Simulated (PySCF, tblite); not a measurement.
# C7H8BrP: geometry, infrared bands and NMR shifts

What infrared bands and NMR shifts should C7H8BrP (`Cc1cc(Br)c(C)cp1`) show?

The runs use tblite 0.8.0 and PySCF 2.14.0, with density-fitted response routines of our own; the level of theory stands in each step. All values are computed, except where a source is named. Atoms are numbered from 0 throughout.

**1. The molecule as given**

17 atoms, charge 0, multiplicity 1; geometry from: force field or distance geometry start.

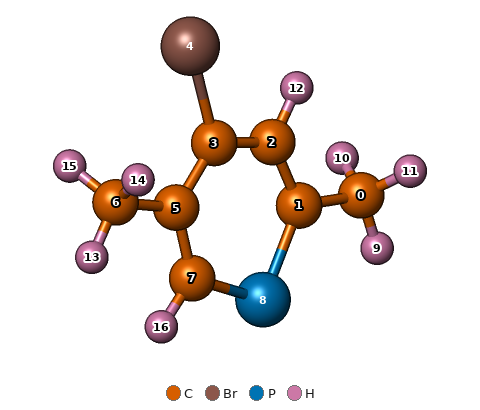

As it starts; carbon orange, bromine brown, phosphorus blue, hydrogen pink, atoms numbered.

**2. Geometry optimisation with GFN2-xTB**

Job settings and geometry (Å):

```
{"job": {"kind": "relax", "xc": "GFN2-xTB", "basis": "xTB"}, "charge": 0, "multiplicity": 1}
C      3.137000    -0.021900    -0.278900
C      1.622500    -0.011400    -0.332000
C      0.909300     0.023000     0.879000
C     -0.508100     0.042300     0.984200
Br    -1.175300     0.095500     2.796000
C     -1.406700     0.000000    -0.105600
C     -2.898200     0.015900     0.117200
C     -0.956200    -0.040600    -1.425900
P      0.794900    -0.071800    -1.962000
H      3.569200    -0.055300    -1.273200
H      3.487100     0.885900     0.216400
H      3.480900    -0.895800     0.279700
H      1.477700     0.057200     1.810100
H     -3.446200    -0.018100    -0.828000
H     -3.209400    -0.855600     0.701500
H     -3.203400     0.929800     0.651500
H     -1.682100    -0.067100    -2.239900
```

Launch:

```sh
$ OMP_NUM_THREADS=1 python probes_run.py task.json out
```

One launch serves the whole session: the jobs run in the order shown.

Output:

```text
step      E/eV     max force
  0    -697.61683    2.796
  1    -697.79901    1.397
  2    -697.87760    0.712
  3    -697.90030    0.432
  4    -697.92223    0.342
  5    -697.92821    0.292
  6    -697.93639    0.238
  7    -697.94000    0.237
  8    -697.94390    0.150
  9    -697.94591    0.116
 10    -697.94763    0.092
 11    -697.94888    0.098
 12    -697.94976    0.092
 13    -697.95029    0.053
 14    -697.95061    0.038
 15    -697.95081    0.038
 16    -697.95094    0.027
 17    -697.95101    0.021
 18    -697.95107    0.018
 19    -697.95113    0.025
 20    -697.95118    0.023
 21    -697.95122    0.014
 22    -697.95125    0.014
 23    -697.95127    0.013
 24    -697.95129    0.011
 25    -697.95131    0.011
 26    -697.95133    0.010
 27    -697.95134    0.008
```

Hardware: 1 thread of Arm Neoverse V1, shared host.

Step by step:

| step | energy from step 0 (eV) | largest force (eV/Å) |
| --- | --- | --- |
| 0 | 0.0000 | 2.7960 |
| 1 | -0.1822 | 1.3967 |
| 2 | -0.2608 | 0.7121 |
| 3 | -0.2835 | 0.4321 |
| 4 | -0.3054 | 0.3423 |
| 5 | -0.3114 | 0.2918 |
| 6 | -0.3196 | 0.2382 |
| 7 | -0.3232 | 0.2372 |
| 8 | -0.3271 | 0.1502 |
| 9 | -0.3291 | 0.1156 |
| 10 | -0.3308 | 0.0924 |
| 11 | -0.3320 | 0.0981 |
| 12 | -0.3329 | 0.0922 |
| 13 | -0.3335 | 0.0535 |
| 14 | -0.3338 | 0.0380 |
| 15 | -0.3340 | 0.0376 |
| 16 | -0.3341 | 0.0269 |
| 17 | -0.3342 | 0.0212 |
| 18 | -0.3342 | 0.0181 |
| 19 | -0.3343 | 0.0246 |
| 20 | -0.3343 | 0.0233 |
| 21 | -0.3344 | 0.0144 |
| 22 | -0.3344 | 0.0141 |
| 23 | -0.3344 | 0.0132 |
| 24 | -0.3345 | 0.0108 |
| 25 | -0.3345 | 0.0112 |
| 26 | -0.3345 | 0.0101 |
| 27 | -0.3345 | 0.0078 |

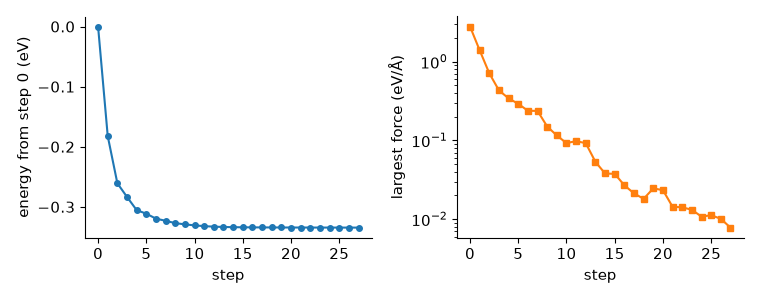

Energy and largest force along the relaxation.

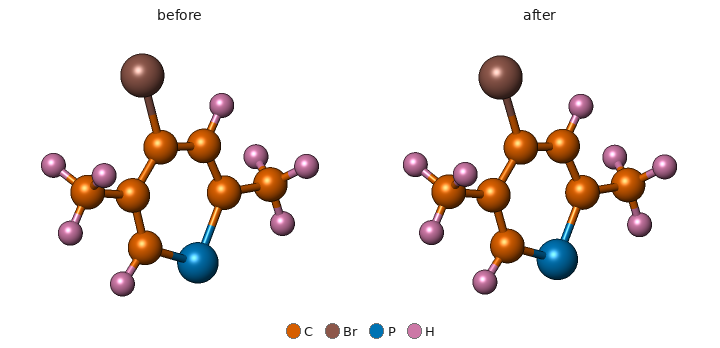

Before and after, at one scale.

Close pairs (by a distance rule), those that changed most:

```
  bond  before (Å)  after (Å)  change (Å)
 C7–P8       1.832      1.732      -0.100
 C1–P8       1.829      1.745      -0.084
 C2–C3       1.421      1.384      -0.038
 C1–C2       1.406      1.382      -0.024
 C3–C5       1.413      1.394      -0.019
C3–Br4       1.931      1.917      -0.014
 C0–C1       1.515      1.502      -0.014
 C5–C7       1.396      1.383      -0.013
```

The final coordinates are the input of the step that follows.

**3. Harmonic vibrations with GFN2-xTB**

Job settings and geometry (Å):

```
{"job": {"kind": "ir", "xc": "GFN2-xTB", "basis": "xTB"}, "charge": 0, "multiplicity": 1}
C      3.071710    -0.020811    -0.292019
C      1.570598    -0.016039    -0.327048
C      0.879324     0.026738     0.868777
C     -0.500355     0.035215     0.972001
Br    -1.222684     0.096908     2.747017
C     -1.378233     0.002388    -0.109961
C     -2.857970     0.015359     0.117071
C     -0.876535    -0.042419    -1.397465
P      0.785402    -0.065016    -1.884430
H      3.481104    -0.056889    -1.299442
H      3.445387     0.875352     0.203052
H      3.438211    -0.884095     0.263173
H      1.455602     0.055346     1.785440
H     -3.396404    -0.013532    -0.826449
H     -3.156612    -0.843971     0.717816
H     -3.150068     0.914145     0.660600
H     -1.595474    -0.066649    -2.208044
```

Output:

```text
mode    cm-1     km/mol
  1      61.1      1.35
  2      87.5      1.05
  3     145.4      0.01
  4     164.4      0.95
  5     186.9      0.63
  6     233.2      0.40
  7     249.2      0.09
  8     296.4      0.79
  9     361.6      0.08
 10     402.0      0.01
 11     416.8      0.40
 12     439.5      1.84
 13     499.0      1.97
 14     595.5      0.01
 15     708.3     12.16
 16     729.2      1.34
 17     811.3      6.56
 18     872.6      1.69
 19     874.2     10.58
 20     980.0     25.84
 21    1017.7      3.25
 22    1020.2      3.60
 23    1025.7      6.38
 24    1035.1      1.19
 25    1162.5     11.75
 26    1196.8     16.48
 27    1268.4      3.45
 28    1326.1      3.22
 29    1392.9     32.23
 30    1401.8      7.87
 31    1406.1      3.14
 32    1474.1      8.73
 33    1474.8      8.83
 34    1475.4     10.08
 35    1477.1     17.23
 36    1495.1     11.02
 37    1536.3     15.40
 38    2997.0     17.43
 39    2999.1     12.02
 40    3009.9     16.42
 41    3012.4     22.35
 42    3031.7      7.86
 43    3036.5      6.35
 44    3049.2     18.94
 45    3050.6     27.72
```

The strongest bands and the atoms that carry them (share of the mass-weighted mode):

```csv
cm⁻¹,km/mol,atoms
980,25.8,"C3 19 %, H13 17 %, H9 14 %"
1197,16.5,"H16 36 %, C5 22 %"
1393,32.2,"C5 25 %, C2 20 %, C7 18 %"
1477,17.2,"H14 30 %, H15 28 %, H13 17 %"
2997,17.4,"H10 46 %, H11 45 %"
3012,22.4,"H14 48 %, H15 47 %"
3049,18.9,H13 88 %
3051,27.7,H12 90 %
```

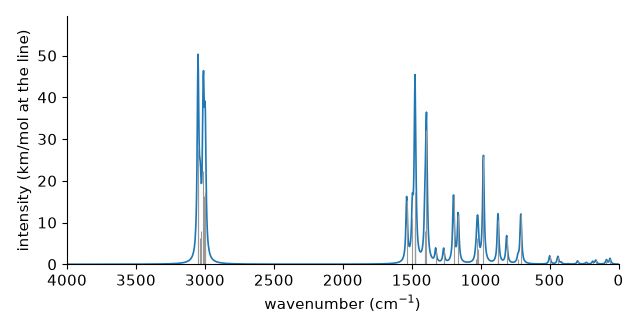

The infrared spectrum from these modes, unscaled. Lines are broadened to a width of 14 cm⁻¹ (Lorentzian).

**4. NMR shieldings: PBE0/pcSseg-1**

The job, as its differences from that of step 3:

```diff
@@ -1,2 +1,2 @@
-{"job": {"kind": "ir", "xc": "GFN2-xTB", "basis": "xTB"}, "charge": 0, "multiplicity": 1}
+{"job": {"kind": "nmr", "xc": "PBE0", "basis": "pcSseg-1"}, "charge": 0, "multiplicity": 1}
 C      3.071710    -0.020811    -0.292019
```

Level: GIAO PBE0/pcSseg-1 NMR shielding, non-relativistic, gas phase.

Output:

```text
coarse grid: 69784 points
cycle   1  E = -3185.9389807125  dE =  1.594e-01  |g| = 7.792e-01  |ddm| = 4.442e+00
cycle   2  E = -3185.9277833372  dE =  1.120e-02  |g| = 5.728e-01  |ddm| = 8.463e-01
cycle   3  E = -3185.9750293211  dE = -4.725e-02  |g| = 2.130e-01  |ddm| = 6.946e-01
cycle   4  E = -3185.9855363998  dE = -1.051e-02  |g| = 7.194e-02  |ddm| = 2.787e-01
cycle   5  E = -3185.9866598911  dE = -1.123e-03  |g| = 1.962e-02  |ddm| = 9.075e-02
cycle   6  E = -3185.9867693367  dE = -1.094e-04  |g| = 5.308e-03  |ddm| = 3.182e-02
cycle   7  E = -3185.9867767029  dE = -7.366e-06  |g| = 1.088e-03  |ddm| = 7.710e-03
final grid: 146432 points
cycle   8  E = -3185.9867436736  dE =  4.136e-07  |g| = 1.702e-03  |ddm| = 4.605e-03
cycle   9  E = -3185.9867416930  dE =  1.981e-06  |g| = 3.105e-03  |ddm| = 5.192e-03
cycle  10  E = -3185.9867444455  dE = -2.753e-06  |g| = 3.784e-04  |ddm| = 3.583e-03
cycle  11  E = -3185.9867444843  dE = -3.873e-08  |g| = 4.323e-05  |ddm| = 4.357e-04
cycle  12  E = -3185.9867444847  dE = -4.547e-10  |g| = 1.436e-05  |ddm| = 6.685e-05
converged SCF energy = -3185.9867444847

GIAO shielding tensors (ppm)
atom      isotropic    diamagn.    paramagn.     s11        s22        s33       span
  0 C      159.797     243.734     -83.936    142.254    150.524    186.614     44.359
  1 C        8.071     266.719    -258.648   -153.976      3.174    175.016    328.992
  2 C       42.211     252.104    -209.894    -56.921     47.650    135.903    192.824
  3 C       36.785     254.913    -218.128    -42.266     48.824    103.796    146.061
  4 Br    1984.235    3122.677   -1138.442   1564.771   1635.751   2752.183   1187.412
  5 C       40.507     257.224    -216.717    -56.803      8.574    169.751    226.554
  6 C      156.611     243.979     -87.368    132.722    157.467    179.642     46.921
  7 C       21.440     263.579    -242.139   -132.576     40.646    156.249    288.825
  8 P       95.328     969.349    -874.021   -148.700    -39.736    474.421    623.121
  9 H       28.955      28.503       0.452     23.944     28.914     34.006     10.062
 10 H       28.806      27.728       1.078     24.098     27.693     34.628     10.530
 11 H       28.807      27.732       1.075     24.095     27.699     34.627     10.532
 12 H       23.421      33.341      -9.920     16.926     21.329     32.007     15.081
 13 H       29.401      28.201       1.199     23.653     28.680     35.869     12.215
 14 H       28.835      27.994       0.842     23.103     29.662     33.741     10.638
 15 H       28.834      27.994       0.840     23.095     29.671     33.734     10.639
 16 H       22.821      32.505      -9.683     19.969     20.079     28.416      8.448
```

It took 58 s on 1 thread of Arm Neoverse V1, shared host; peak memory 0.99 GiB.

Shifts follow as δ = σ(reference) − σ, with reference shieldings (ppm) from runs at the same level and on the same kind of geometry: 1H TMS 31.72, 13C TMS 186.9, 31P H3PO4 318.4, 79Br HBr 2622. The references are single molecules in the gas phase, so shifts against H2O, NH3, PH3, H3PO4 or CFCl3 are not on the usual liquid scales and can be off by tens of ppm. Atoms listed in one row are averaged.

| atoms | environment | σ (ppm) | δ (ppm) | δ scaled to CDCl3 |
| --- | --- | --- | --- | --- |
| C1 | substituted aromatic carbon | 8.1 | 178.9 | 172.6 |
| C7 | aromatic CH | 21.4 | 165.5 | 159.6 |
| C3 | aromatic carbon bearing bromine | 36.8 | 150.1 | 129.8 |
| C5 | substituted aromatic carbon | 40.5 | 146.4 | 141.0 |
| C2 | aromatic CH | 42.2 | 144.7 | 139.3 |
| C6 | methyl carbon on an aromatic ring | 156.6 | 30.3 | 27.7 |
| C0 | methyl carbon on an aromatic ring | 159.8 | 27.1 | 24.6 |
| H16 | hydrogen on an aromatic CH | 22.82 | 8.90 | 8.49 |
| H12 | hydrogen on an aromatic CH | 23.42 | 8.30 | 7.93 |
| H9, H10, H11 | hydrogen on a methyl carbon on an aromatic ring | 28.86 | 2.86 | 2.80 |
| H13, H14, H15 | hydrogen on a methyl carbon on an aromatic ring | 29.02 | 2.69 | 2.64 |
| Br4 | bromine bonded to C | 1984 | 638 | – |
| P8 | phosphorus bonded to 2 C, in a 6-membered ring | 95.3 | 223.0 | – |

The scaled column applies a straight-line fit of computed shieldings to shifts measured in CDCl3, with any fitted terms for Cl, Br or S neighbours (root-mean-square error 0.16 ppm for H, 1.9 ppm for C).

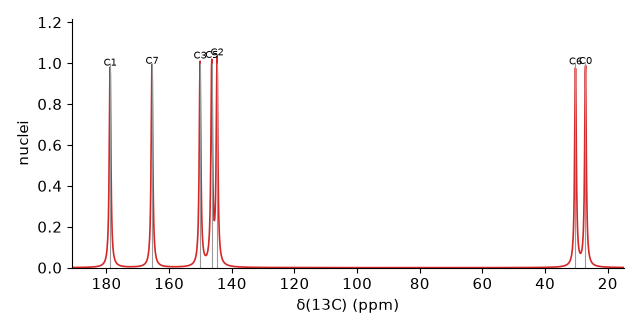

13C lines at the computed shifts, without couplings. Lines are broadened to a width of 0.61 ppm (Lorentzian).

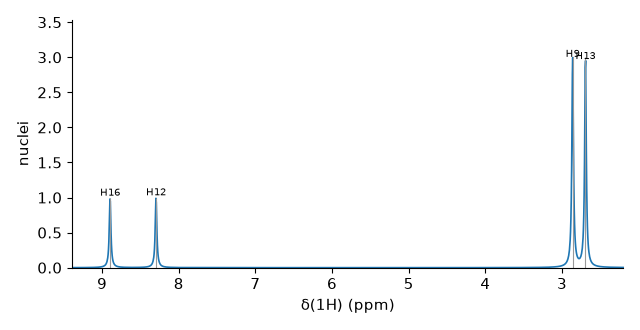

1H lines at the computed shifts, without couplings. Lines are broadened to a width of 0.02 ppm (Lorentzian).

Charges from the same density, by scheme (e):

```csv
atoms,Mulliken,IAO,Hirshfeld,ESP fit
C0,-0.16,-0.42,-0.12,-0.50
C1,-0.58,-0.19,-0.04,0.34
C2,0.18,-0.15,-0.06,-0.25
C3,-0.22,-0.05,0.01,-0.14
Br4,-0.11,-0.01,0.01,-0.03
C5,-0.19,0.02,0.00,0.25
C6,-0.09,-0.42,-0.12,-0.53
C7,-0.35,-0.38,-0.11,-0.16
P8,0.51,0.35,0.08,-0.22
```

IAO charges:

C0 -0.42; C1 -0.19; C2 -0.15; C3 -0.05; Br4 -0.01; C5 0.02; C6 -0.42; C7 -0.38; P8 0.35; H9 0.15; H10 0.16; H11 0.16; H12 0.16; H13 0.15; H14 0.16; H15 0.16; H16 0.16

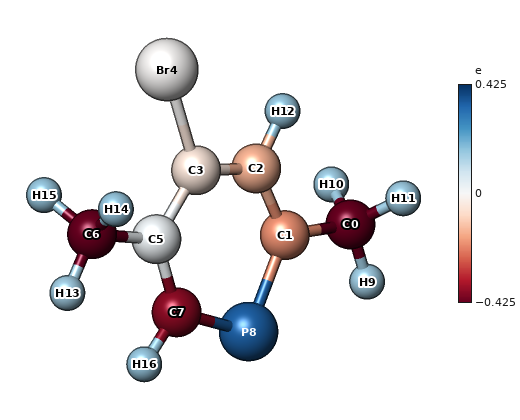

IAO charges, as colours on the atoms.

Mayer bond orders: C0–C1 1.06, C1–C2 1.38, C2–C3 1.39, C3–Br4 1.11, C3–C5 1.28, C5–C6 1.09, C5–C7 1.48, C7–P8 1.32, P8–C1 1.29.

Ring of atoms C1, C2, C3, C5, C7, P8: NICS(0) -7.8, NICS(1) -10.2, NICS(1)zz -24.1 ppm (means of both faces).

Orbitals, density, ELF and potential are computed afterwards from the orbital file.

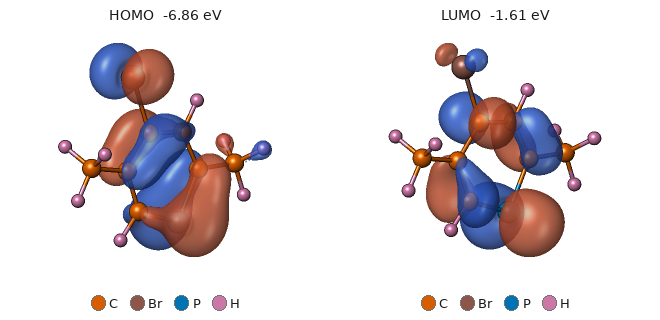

Frontier orbitals at PBE0/pcSseg-1; each surface holds 70 % of the orbital's density, blue and red mark the sign.

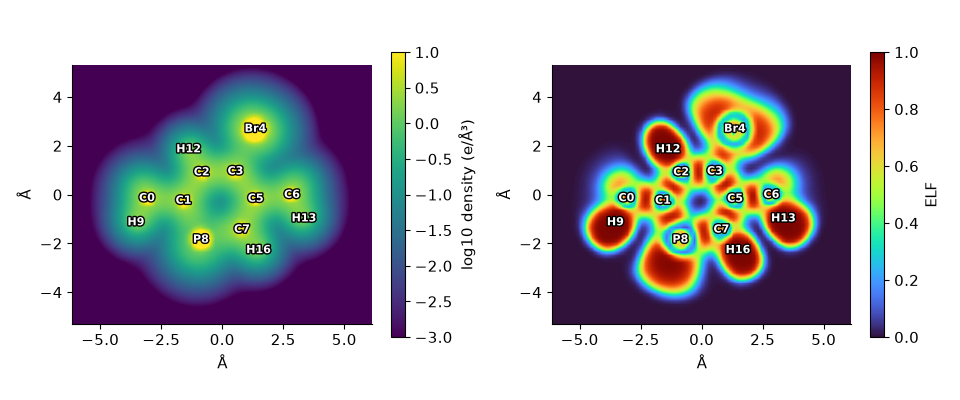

Density (left) and ELF (right) in a plane through or near 13 of the atoms.

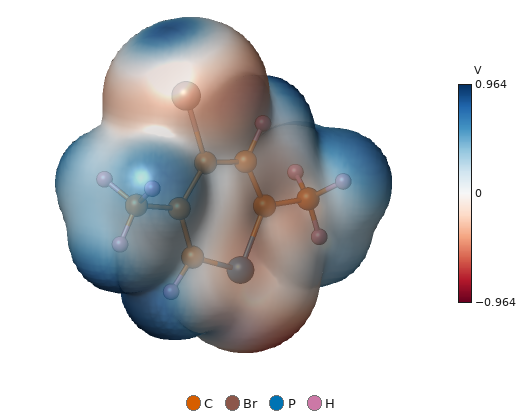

The potential that a unit positive charge feels on the 0.002 e/bohr³ surface, from -0.64 V near P8 to 0.96 V near H16.

**5. What came out**

```
                                                              quantity                                              value
                             strongest single infrared mode (GFN2-xTB)                               1393 cm⁻¹, 32 km/mol
                                          zero-point energy (GFN2-xTB)                                      79.3 kcal/mol
                                13C shifts against TMS (PBE0/pcSseg-1)  178.9, 165.5, 150.1, 146.4, 144.7, 30.3, 27.1 ppm
1H shifts against TMS (PBE0/pcSseg-1, means over atoms taken as alike)                         8.90, 8.30, 2.86, 2.69 ppm
                               79Br shifts against HBr (PBE0/pcSseg-1)                                            638 ppm
                              31P shifts against H3PO4 (PBE0/pcSseg-1)                                          223.0 ppm
                                 surface potential, least and greatest                                 -0.64 V and 0.96 V
```

The optimisation took 27 steps and gained 0.335 eV; among the close pairs (by a distance rule), C7–P8 changed most, from 1.832 to 1.732 Å. No mode is imaginary among the 45: a minimum at this level. The strongest single mode, at 1393 cm⁻¹, has its largest shares on C5, C2 and C7 (the list is cut at 3 atoms). Unscaled tight-binding wavenumbers are off by several per cent, some by more. Its intensities can rank the bands wrongly. C3 stands next to heavy halogen, whose spin-orbit shielding this run leaves out, so the computed shift lies too far downfield, most of all for carbon beside Br or I. At PBE0/pcSseg-1: The largest span, 1187 ppm, is at Br4, where the paramagnetic term is -1138 ppm. NICS(1)zz of -24 ppm above the planar ring from C1 marks a diatropic (aromatic) ring current. By nearest atom (PBE0/pcSseg-1), the HOMO sits on P8 30 %; Br4 18 % and the LUMO on P8 38 %; C3 20 %. Spin-orbit coupling is left out, which matters for shieldings and couplings at and beside the heavy atoms.
